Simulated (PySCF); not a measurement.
# C₆H₁₅PSi: what the fields show

Input file:

```
{"job": {"kind": "nmr", "xc": "PBE0", "basis": "pcSseg-1"}, "charge": 0, "multiplicity": 1}
C     -2.570113     1.826331    -0.417803
C     -1.458009     1.365971     0.517872
C     -0.581829     0.290192    -0.113639
C     -1.218000    -1.109599    -0.156988
C     -0.467600    -1.707926     1.037610
P      0.779177    -0.304308     1.064194
Si     2.227252    -1.102285    -0.459944
C      3.464326     0.296657    -0.799195
H     -2.150281     2.271045    -1.317984
H     -3.198936     0.989219    -0.712696
H     -3.195045     2.568582     0.073672
H     -1.890390     0.979126     1.444050
H     -0.829262     2.221414     0.780879
H     -0.217387     0.645763    -1.081885
H     -2.303225    -1.107698    -0.043131
H     -0.972240    -1.630733    -1.082021
H     -1.064333    -1.709191     1.951455
H     -0.055230    -2.705538     0.891895
H      1.641315    -1.537721    -1.740170
H      2.897196    -2.267865     0.133525
H      2.973041     1.165227    -1.228645
H      3.949049     0.615194     0.118930
H      4.235770    -0.024871    -1.490786
```

Launched as:

```sh
OMP_NUM_THREADS=1 python probes_run.py task.json out
```

Geometry: GFN2-xTB.

Theory: PBE0/pcSseg-1, SCF density, gas phase, non-relativistic in PySCF.

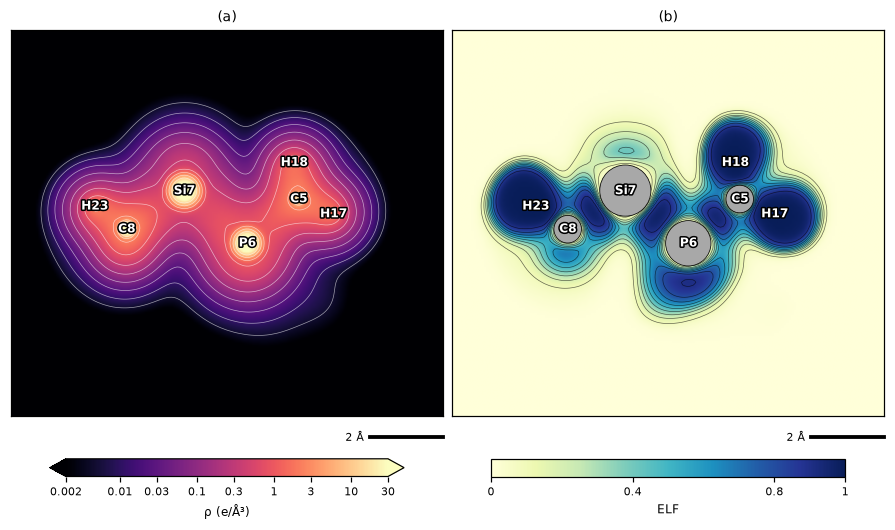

Figure 1. (a) electron density; (b) ELF on the plane of atoms Si7, C8 and H23. Grey discs cover the atomic cores in the ELF map.

**What does the map show?**

- The section cuts through C, P, Si and H sites.
- C–P (1.88 Å): the density is about 1 e/Å³ at the midpoint; the ELF peaks at about 0.95 between the atoms; a shared electron pair.
- C–Si (1.90 Å): ρ at the midpoint is about 0.91 e/Å³; the ELF peaks at about 0.95 between the atoms, as expected for a shared electron pair.
- Si–P (2.25 Å): ρ is about 0.75 e/Å³ halfway; the ELF peaks at about 0.95 between the atoms; a covalent bond.
- C–H (1.08 Å): ρ at the midpoint is about 1.9 e/Å³; the ELF climbs to about 1 towards the hydrogen, as it does in any bond to H (a covalent bond by its length).
- The ELF also peaks beside P6, away from the bonds: lone-pair regions.

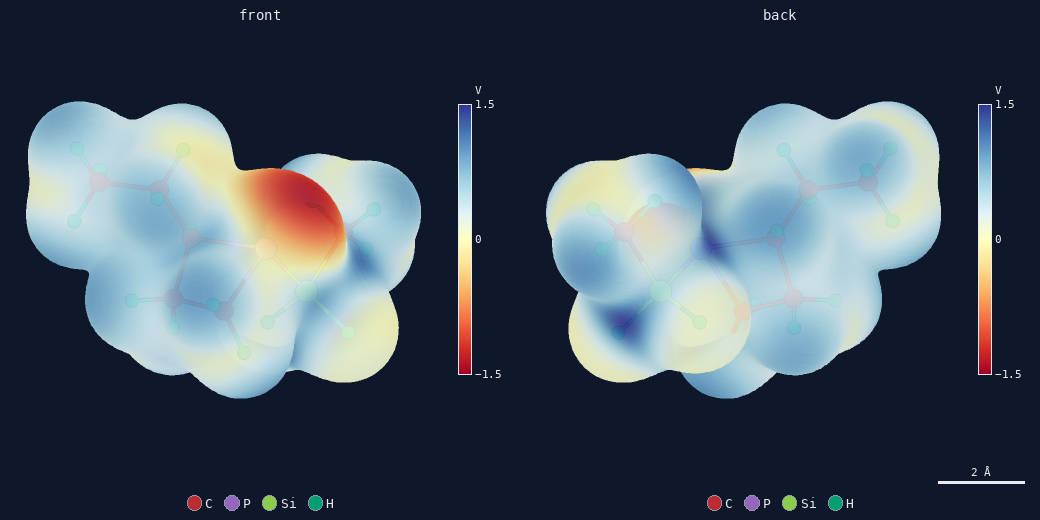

Figure 2. The electrostatic potential painted on the density surface at 0.004 e/bohr³, seen from the front and from behind; red is negative and blue positive.

**Where is the surface potential most negative and most positive?**

The most negative region (about −1.3 V, or −30 kcal/mol for a unit charge) lies over P6, the most positive (about +1.3 V, or +30 kcal/mol for a unit charge) over Si7.

Run time: the PBE0/pcSseg-1 NMR shielding run behind this (23 atoms in its input) took 81 s on one thread (processor not recorded).
